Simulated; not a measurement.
## Geometry relaxation, with input and output: C$_{8}$H$_{22}$AlN (part 2 of 2)

C$_{8}$H$_{22}$AlN (Al(NHMe2)Et3); RKS PBE-D4/def2-SVP. The geometry: GFN2-xTB start.

**Trajectory as extended XYZ, continued**
```
32
Properties=species:S:1:pos:R:3:forces:R:3 step=6 energy=-16716.08633
Al    0.0440   -0.1281   -0.2931   -0.0122  -0.0030   0.0019
N     0.1397   -0.0507    1.8101   -0.0014   0.0005   0.0263
C     0.8810   -1.1949    2.3770   -0.0158   0.0195  -0.0138
C    -1.1854    0.1336    2.4345    0.0259  -0.0026  -0.0185
H     0.6922    0.8056    1.9726   -0.0008  -0.0050  -0.0035
H     1.8886   -1.2399    1.9241    0.0053  -0.0050  -0.0012
H     0.3459   -2.1310    2.1248   -0.0009  -0.0053   0.0001
H     0.9733   -1.1231    3.4827    0.0030  -0.0032   0.0046
H    -1.1139    0.2212    3.5405   -0.0026   0.0007   0.0020
H    -1.6624    1.0417    2.0214   -0.0036  -0.0003   0.0014
H    -1.8244   -0.7356    2.1860   -0.0034   0.0003   0.0028
C     2.0012   -0.1452   -0.7396    0.0068  -0.0028   0.0083
C     2.2599    0.1325   -2.2316    0.0021   0.0059  -0.0374
H     2.4584   -1.1251   -0.4675    0.0019  -0.0064   0.0023
H     2.5517    0.6105   -0.1290    0.0014   0.0019   0.0040
H     3.3380    0.1230   -2.5094   -0.0019  -0.0005   0.0092
H     1.7616   -0.6195   -2.8821    0.0002   0.0019   0.0056
H     1.8616    1.1235   -2.5401   -0.0027   0.0009   0.0041
C    -0.8525    1.6250   -0.6760   -0.0150  -0.0148  -0.0218
C    -0.1608    2.8531   -0.0649    0.0240   0.0380   0.0273
H    -1.9301    1.6074   -0.3907   -0.0009  -0.0001   0.0050
H    -0.8716    1.7356   -1.7858    0.0022  -0.0032   0.0071
H    -0.6238    3.8241   -0.3518   -0.0007  -0.0031  -0.0023
H    -0.1709    2.8378    1.0511   -0.0032  -0.0055  -0.0142
H     0.9094    2.9131   -0.3617   -0.0100  -0.0042  -0.0013
C    -1.0153   -1.7971   -0.6485    0.0114  -0.0208   0.0262
C    -2.0005   -1.6702   -1.8243   -0.0232   0.0190  -0.0383
H    -1.5805   -2.1111    0.2626    0.0020   0.0059  -0.0143
H    -0.3110   -2.6399   -0.8414   -0.0102   0.0112   0.0035
H    -2.5773   -2.6014   -2.0236    0.0053   0.0037   0.0037
H    -2.7453   -0.8624   -1.6524    0.0196  -0.0170  -0.0021
H    -1.4810   -1.4124   -2.7737   -0.0029  -0.0069   0.0231
32
Properties=species:S:1:pos:R:3:forces:R:3 step=9 energy=-16716.08685
Al    0.0411   -0.1284   -0.2924   -0.0028  -0.0020   0.0089
N     0.1416   -0.0508    1.8115    0.0007   0.0002  -0.0023
C     0.8799   -1.1975    2.3752    0.0019  -0.0008  -0.0005
C    -1.1816    0.1364    2.4367    0.0031   0.0015  -0.0011
H     0.6972    0.8038    1.9715    0.0018   0.0014   0.0042
H     1.8866   -1.2461    1.9201   -0.0005  -0.0022  -0.0002
H     0.3412   -2.1318    2.1234   -0.0003  -0.0010   0.0003
H     0.9755   -1.1278    3.4810    0.0005  -0.0008  -0.0016
H    -1.1098    0.2238    3.5428    0.0009   0.0009   0.0015
H    -1.6579    1.0451    2.0245   -0.0015   0.0024  -0.0008
H    -1.8230   -0.7314    2.1892   -0.0019  -0.0009   0.0011
C     1.9990   -0.1466   -0.7409   -0.0033  -0.0016   0.0016
C     2.2582    0.1367   -2.2325    0.0016   0.0033  -0.0033
H     2.4555   -1.1280   -0.4719   -0.0017   0.0010  -0.0012
H     2.5499    0.6066   -0.1273   -0.0004  -0.0009   0.0000
H     3.3368    0.1290   -2.5078    0.0003   0.0012   0.0001
H     1.7611   -0.6140   -2.8850   -0.0014  -0.0009  -0.0016
H     1.8588    1.1284   -2.5371   -0.0008   0.0009   0.0007
C    -0.8554    1.6256   -0.6742   -0.0005  -0.0042  -0.0007
C    -0.1606    2.8548   -0.0658   -0.0018   0.0022  -0.0013
H    -1.9321    1.6090   -0.3850    0.0002  -0.0003   0.0016
H    -0.8772    1.7345   -1.7837   -0.0009   0.0013  -0.0037
H    -0.6244    3.8253   -0.3523   -0.0022   0.0018  -0.0024
H    -0.1678    2.8389    1.0494   -0.0009  -0.0008   0.0074
H     0.9079    2.9131   -0.3664    0.0060  -0.0004  -0.0031
C    -1.0201   -1.7972   -0.6431    0.0005   0.0094  -0.0018
C    -1.9943   -1.6739   -1.8292    0.0041  -0.0103   0.0044
H    -1.5950   -2.1035    0.2634   -0.0088   0.0011   0.0112
H    -0.3177   -2.6427   -0.8250    0.0097  -0.0120   0.0002
H    -2.5721   -2.6041   -2.0276   -0.0012  -0.0056  -0.0011
H    -2.7364   -0.8634   -1.6681   -0.0127   0.0150   0.0009
H    -1.4648   -1.4239   -2.7734    0.0123   0.0014  -0.0171
32
Properties=species:S:1:pos:R:3:forces:R:3 step=12 energy=-16716.09165
Al    0.0130   -0.1285   -0.2770   -0.0027  -0.0009  -0.0155
N     0.1567   -0.0561    1.8254    0.0053   0.0082  -0.0210
C     0.8706   -1.2291    2.3658    0.0084  -0.0145   0.0053
C    -1.1459    0.1689    2.4800   -0.0145   0.0005   0.0066
H     0.7429    0.7794    1.9773   -0.0013  -0.0039   0.0034
H     1.8648   -1.3074    1.8875   -0.0059   0.0012   0.0003
H     0.2969   -2.1445    2.1213    0.0009   0.0057   0.0022
H     0.9943   -1.1694    3.4695   -0.0015   0.0008  -0.0054
H    -1.0478    0.2470    3.5849    0.0020   0.0001  -0.0023
H    -1.6023    1.0948    2.0836    0.0029  -0.0010  -0.0005
H    -1.8203   -0.6765    2.2417    0.0047   0.0033   0.0025
C     1.9648   -0.1547   -0.7556    0.0026   0.0004  -0.0030
C     2.2224    0.1818   -2.2371   -0.0098  -0.0028   0.0235
H     2.4140   -1.1491   -0.5240   -0.0015   0.0065  -0.0024
H     2.5262    0.5706   -0.1173   -0.0006  -0.0056  -0.0063
H     3.3009    0.1837   -2.5123   -0.0014  -0.0002  -0.0032
H     1.7243   -0.5453   -2.9149   -0.0013   0.0030  -0.0018
H     1.8227    1.1840   -2.5052   -0.0001  -0.0024  -0.0010
C    -0.8793    1.6285   -0.6534    0.0055   0.0119   0.0214
C    -0.1564    2.8585   -0.0769   -0.0111  -0.0227  -0.0106
H    -1.9469    1.6227   -0.3312    0.0061   0.0021  -0.0025
H    -0.9332    1.7279   -1.7628    0.0009  -0.0026   0.0026
H    -0.6260    3.8291   -0.3533    0.0028   0.0030   0.0006
H    -0.1233    2.8480    1.0381    0.0000   0.0027  -0.0015
H     0.9010    2.9081   -0.4167   -0.0033   0.0018   0.0028
C    -1.0701   -1.7875   -0.6023   -0.0490  -0.0442  -0.0225
C    -1.9102   -1.7247   -1.8964    0.0597   0.0445   0.0341
H    -1.7544   -1.9913    0.2587    0.0328   0.0133  -0.0474
H    -0.3938   -2.6753   -0.6415   -0.0363   0.0434   0.0028
H    -2.5102   -2.6439   -2.0794   -0.0001   0.0004  -0.0042
H    -2.6245   -0.8712   -1.8798    0.0365  -0.0424  -0.0034
H    -1.2711   -1.5784   -2.7965   -0.0306  -0.0097   0.0466
32
Properties=species:S:1:pos:R:3:forces:R:3 step=14 energy=-16716.09519
Al   -0.0089   -0.1245   -0.2578    0.0029   0.0108  -0.0339
N     0.1663   -0.0573    1.8386    0.0001  -0.0064   0.0038
C     0.8645   -1.2467    2.3652    0.0049  -0.0047   0.0022
C    -1.1212    0.1915    2.5154    0.0022  -0.0025  -0.0038
H     0.7722    0.7649    1.9846   -0.0021   0.0025   0.0009
H     1.8464   -1.3482    1.8657   -0.0102   0.0011   0.0035
H     0.2640   -2.1481    2.1334    0.0070   0.0075   0.0041
H     1.0127   -1.1885    3.4660   -0.0003  -0.0033  -0.0069
H    -1.0022    0.2717    3.6180    0.0013  -0.0007  -0.0016
H    -1.5692    1.1232    2.1232    0.0005   0.0029  -0.0004
H    -1.8127   -0.6439    2.2919    0.0014   0.0025   0.0013
C     1.9333   -0.1657   -0.7737    0.0029  -0.0095   0.0142
C     2.1641    0.1942   -2.2534   -0.0022   0.0081  -0.0108
H     2.3749   -1.1692   -0.5687   -0.0023   0.0050  -0.0021
H     2.5174    0.5409   -0.1349   -0.0013  -0.0018  -0.0041
H     3.2366    0.1875   -2.5524   -0.0075   0.0002   0.0034
H     1.6424   -0.5130   -2.9348    0.0003   0.0026   0.0061
H     1.7719    1.2062   -2.4954    0.0034  -0.0091   0.0028
C    -0.8921    1.6370   -0.6291   -0.0076  -0.0063   0.0031
C    -0.1572    2.8641   -0.0661   -0.0033   0.0143  -0.0034
H    -1.9571    1.6395   -0.2998   -0.0034   0.0037   0.0032
H    -0.9535    1.7296   -1.7388    0.0024  -0.0009   0.0003
H    -0.6150    3.8374   -0.3532   -0.0009  -0.0013   0.0008
H    -0.1254    2.8658    1.0485    0.0016  -0.0014   0.0131
H     0.9008    2.8997   -0.4047    0.0083  -0.0005  -0.0033
C    -1.1070   -1.7721   -0.5761   -0.0392  -0.0485   0.0293
C    -1.8096   -1.7594   -1.9508    0.0181   0.0344  -0.0262
H    -1.8797   -1.8942    0.2258    0.0720  -0.0023  -0.1012
H    -0.4589   -2.6797   -0.4943   -0.0801   0.0710  -0.0172
H    -2.4185   -2.6707   -2.1469    0.0131  -0.0008   0.0049
H    -2.4994   -0.8900   -2.0540    0.0831  -0.0644   0.0188
H    -1.0800   -1.6818   -2.7912   -0.0650  -0.0024   0.0993
32
Properties=species:S:1:pos:R:3:forces:R:3 step=17 energy=-16716.09968
Al   -0.0321   -0.1120   -0.2515   -0.0045  -0.0032  -0.0094
N     0.1672   -0.0536    1.8429    0.0020  -0.0049   0.0143
C     0.8695   -1.2442    2.3619   -0.0052   0.0087  -0.0043
C    -1.1127    0.1973    2.5337    0.0085  -0.0024  -0.0061
H     0.7756    0.7678    1.9845   -0.0014   0.0004  -0.0034
H     1.8428   -1.3499    1.8474    0.0019  -0.0003   0.0000
H     0.2628   -2.1439    2.1416    0.0003  -0.0014  -0.0003
H     1.0345   -1.1841    3.4598    0.0008  -0.0001   0.0012
H    -0.9811    0.2776    3.6348   -0.0009  -0.0005   0.0007
H    -1.5629    1.1300    2.1462   -0.0006  -0.0004   0.0016
H    -1.8078   -0.6369    2.3180   -0.0013   0.0002  -0.0001
C     1.9014   -0.1753   -0.7938    0.0025  -0.0002  -0.0045
C     2.1124    0.1894   -2.2756   -0.0014  -0.0010  -0.0023
H     2.3324   -1.1856   -0.6014   -0.0008  -0.0011   0.0004
H     2.5054    0.5201   -0.1617    0.0003   0.0002   0.0017
H     3.1789    0.1675   -2.5935    0.0004   0.0005   0.0024
H     1.5676   -0.5057   -2.9511    0.0009   0.0010   0.0014
H     1.7321    1.2084   -2.5052   -0.0009   0.0008   0.0002
C    -0.9006    1.6615   -0.6012   -0.0017   0.0028  -0.0006
C    -0.1471    2.8761   -0.0340    0.0035   0.0024   0.0017
H    -1.9627    1.6739   -0.2625    0.0008   0.0008   0.0001
H    -0.9698    1.7647   -1.7096    0.0007   0.0010   0.0033
H    -0.5964    3.8567   -0.3097    0.0003  -0.0021   0.0021
H    -0.1066    2.8682    1.0808    0.0010   0.0002  -0.0038
H     0.9090    2.9026   -0.3810   -0.0044  -0.0008   0.0006
C    -1.1448   -1.7502   -0.5628   -0.0134  -0.0137  -0.0063
C    -1.7202   -1.8068   -1.9923    0.0120   0.0162   0.0036
H    -1.9877   -1.8052    0.1672    0.0062   0.0043  -0.0125
H    -0.5400   -2.6683   -0.3737   -0.0063   0.0125  -0.0017
H    -2.3392   -2.7112   -2.1868   -0.0009   0.0005   0.0001
H    -2.3635   -0.9260   -2.2098    0.0118  -0.0180   0.0032
H    -0.9165   -1.8033   -2.7615   -0.0100  -0.0021   0.0165
```

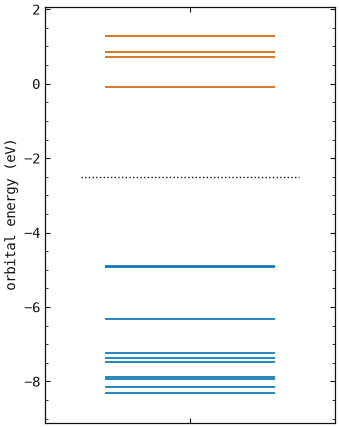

*Orbital energies near the frontier; the dotted line parts filled from empty levels, and levels within 0.02 eV of each other stand side by side.*

Highest filled −4.90 eV, lowest empty −0.09 eV, 4.81 eV apart.

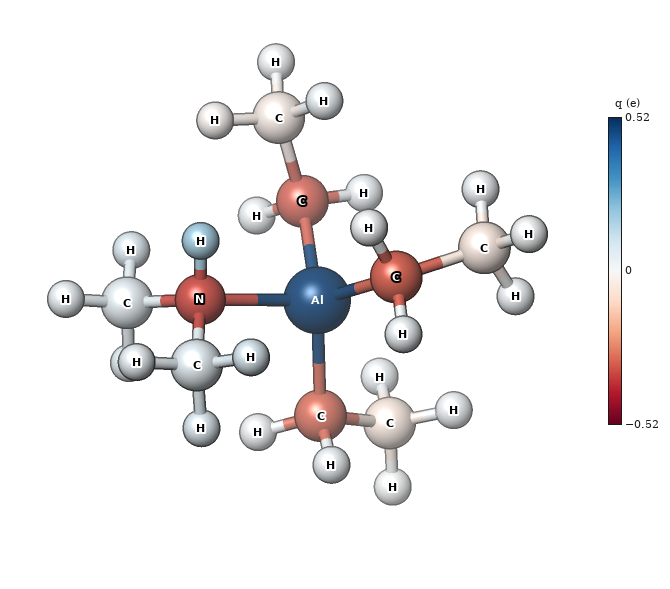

*Mulliken charges, as the colour of each atom (ball-and-stick view, seen at a tilt; Mulliken charges depend strongly on the basis).*

By element: Al +0.49, N −0.34, C −0.32 to +0.05 and H −0.01 to +0.18 e.

The run was set up as follows.

**Input file**
```yaml
crystal:
  periodic: [false, false, false]
  atoms:
    - {symbol: Al, position_ang: [0.055820, -0.133320, -0.293220]}
    - {symbol: N, position_ang: [0.145620, -0.045400, 1.805990]}
    - {symbol: C, position_ang: [0.868970, -1.175510, 2.369510]}
    - {symbol: C, position_ang: [-1.168810, 0.114270, 2.410080]}
    - {symbol: H, position_ang: [0.684260, 0.801260, 1.982710]}
    - {symbol: H, position_ang: [1.855380, -1.228780, 1.915210]}
    - {symbol: H, position_ang: [0.331410, -2.090020, 2.124590]}
    - {symbol: H, position_ang: [0.970700, -1.099940, 3.456890]}
    - {symbol: H, position_ang: [-1.111660, 0.242760, 3.495800]}
    - {symbol: H, position_ang: [-1.662250, 0.976310, 1.968050]}
    - {symbol: H, position_ang: [-1.765260, -0.768700, 2.188220]}
    - {symbol: C, position_ang: [2.036180, -0.174950, -0.703740]}
    - {symbol: C, position_ang: [2.225300, 0.093340, -2.205820]}
    - {symbol: H, position_ang: [2.517240, -1.140500, -0.485900]}
    - {symbol: H, position_ang: [2.638540, 0.568100, -0.157350]}
    - {symbol: H, position_ang: [3.276440, 0.070900, -2.500640]}
    - {symbol: H, position_ang: [1.693470, -0.655410, -2.792320]}
    - {symbol: H, position_ang: [1.819540, 1.068070, -2.473400]}
    - {symbol: C, position_ang: [-0.847490, 1.638640, -0.676680]}
    - {symbol: C, position_ang: [-0.189910, 2.887620, -0.064800]}
    - {symbol: H, position_ang: [-1.921490, 1.667370, -0.440290]}
    - {symbol: H, position_ang: [-0.819500, 1.764330, -1.770560]}
    - {symbol: H, position_ang: [-0.620640, 3.807290, -0.465450]}
    - {symbol: H, position_ang: [-0.315850, 2.911930, 1.018770]}
    - {symbol: H, position_ang: [0.878340, 2.898690, -0.277140]}
    - {symbol: C, position_ang: [-0.982320, -1.828510, -0.652810]}
    - {symbol: C, position_ang: [-2.002360, -1.616810, -1.784120]}
    - {symbol: H, position_ang: [-1.523190, -2.264680, 0.200680]}
    - {symbol: H, position_ang: [-0.291290, -2.622690, -0.975190]}
    - {symbol: H, position_ang: [-2.526030, -2.540050, -2.040210]}
    - {symbol: H, position_ang: [-2.745500, -0.874880, -1.496140]}
    - {symbol: H, position_ang: [-1.503660, -1.250730, -2.680690]}
basis:
  gaussian: {orbitals: def2-SVP}
hamiltonian: {xc: pbe, dispersion: d4}
scf: {lower_state_search: "off"}
output: {orbitals: {seedname: orbitals}}
relax: {f_tol: 0.03, max_steps: 70}
```

Launch command:
```bash
dft run in.yaml --threads 4 --pin off --events-out ev --progress --plain --max-ram 6963MiB
```

**Results in brief**

- outcome: converged
- total energy: −16716.0997 eV
- mean-field energy: −16715.2888 eV
- dispersion energy: −0.8110 eV
- HOMO: −4.90 eV
- LUMO: −0.09 eV
- largest force (length of the vector) at the end: 0.022 eV/Å
- dipole moment: 4.98 D
- hardware: 4 threads of Arm Neoverse V1, 23 GiB of memory available, shared host
- wall time: 78 s (CPU time 4.9 min)
- peak memory: 0.47 GiB
